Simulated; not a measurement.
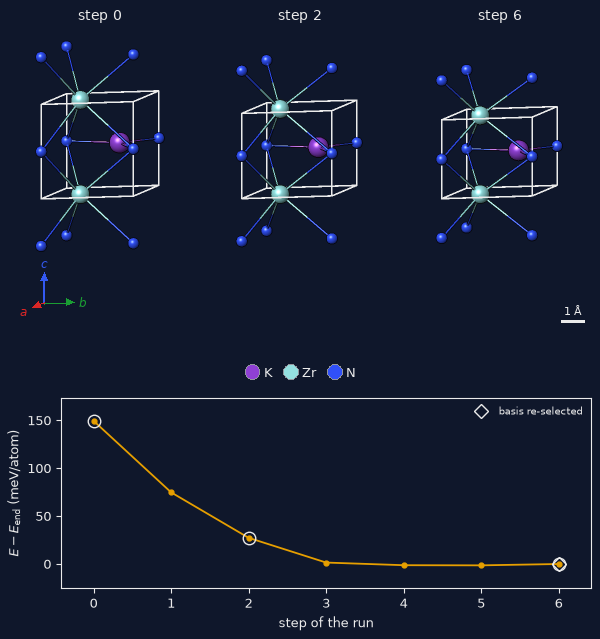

Frames of a relaxation of solid KZrN (a generated structure, set up in P-6m2) (coarse preliminary run), marked on the history of the run. A ball-and-stick model of the cell of the calculation, seen slightly off an axis.

These are results of DFT PBE, scalar-relativistic, plane waves, PAW, not measurements.

Input
```yaml
crystal:
  lattice:
    - [4.2600588, 0.0, 0.0]
    - [-2.1300294, 3.68931914, 0.0]
    - [0.0, 0.0, 4.2513874]
  atoms:
    - { symbol: K, position: [0.33333333, 0.66666667, 0.5] }
    - { symbol: Zr, position: [0.66666667, 0.33333333, 0.0] }
    - { symbol: "N", position: [0.0, 0.0, 0.5] }
basis:
  ecutwfc: 420
kpoints:
  mp_grid: { grid: [6, 6, 4] }
hamiltonian:
  xc: pbe
scf:
  occupations: { method: gaussian, width: 0.1 }
  lower_state_search: "off"
output:
  forces: true
  stress: true
  eigenvalues: true
relax:
  adjacent_minimum: "off"
  f_tol: 0.04
  max_steps: 70
  cell: { stress_tol: 0.4 }
```

Command:
```bash
dft run input.yaml --threads 1 --pin off --max-ram 2560MiB --backend cpu --events-out ev --progress --plain --runs-dir out
```

Describe the path.

The energy falls by 150 meV per atom in 5 accepted moves (6 points after the start). All forces vanish by symmetry, so only the cell relaxes. The pressure goes from −6.04 to −0.18 GPa. The SCF was repeated once at an unchanged geometry on a basis and grid sized afresh for the cell, which shifted the energy by 1.4 meV per atom at most. No atom moves by more than 0.005 Å relative to the cell. The drawn cell changes as follows: a = b 4.260 → 4.179 Å (−1.9 %), c 4.251 → 3.547 Å (−16.6 %); the volume changes by −19.7 %. Near-neighbour distances that change, for instance: K1–K1 4.251 → 3.547 Å, K1–Zr2 3.251 → 2.994 Å, Zr2–N3 3.251 → 2.994 Å, K1–N3 2.460 → 2.412 Å. The space group stays P-6m2 (No. 187). Energy changes below include the shifts from bases selected anew. From step 0 to 2: volume −13.7 %, energy −122 meV per atom. From step 2 to 6: volume −7.0 %, energy −27.3 meV per atom.

```json
{"step": "0", "E − E(0), meV/atom": "0.00", "pressure, GPa": "-6.04", "volume, Å³/atom": "22.273", "note": ""}
{"step": "1", "E − E(0), meV/atom": "-74.67", "pressure, GPa": "-4.02", "volume, Å³/atom": "20.510", "note": ""}
{"step": "2", "E − E(0), meV/atom": "-122.18", "pressure, GPa": "-2.17", "volume, Å³/atom": "19.217", "note": ""}
{"step": "3", "E − E(0), meV/atom": "-148.02", "pressure, GPa": "-0.49", "volume, Å³/atom": "18.186", "note": ""}
{"step": "4", "E − E(0), meV/atom": "-150.78", "pressure, GPa": "0.30", "volume, Å³/atom": "17.734", "note": ""}
{"step": "5", "E − E(0), meV/atom": "-150.93", "pressure, GPa": "-0.04", "volume, Å³/atom": "17.880", "note": ""}
{"step": "6", "E − E(0), meV/atom": "-149.52", "pressure, GPa": "-0.18", "volume, Å³/atom": "17.880", "note": "same geometry, new basis"}
```

The PBE cell relaxation behind this (3 atoms in its input) needed 16 s on one thread of Arm Neoverse V2, with a peak memory of 0.34 GiB. The host was shared, and the program was a development build.
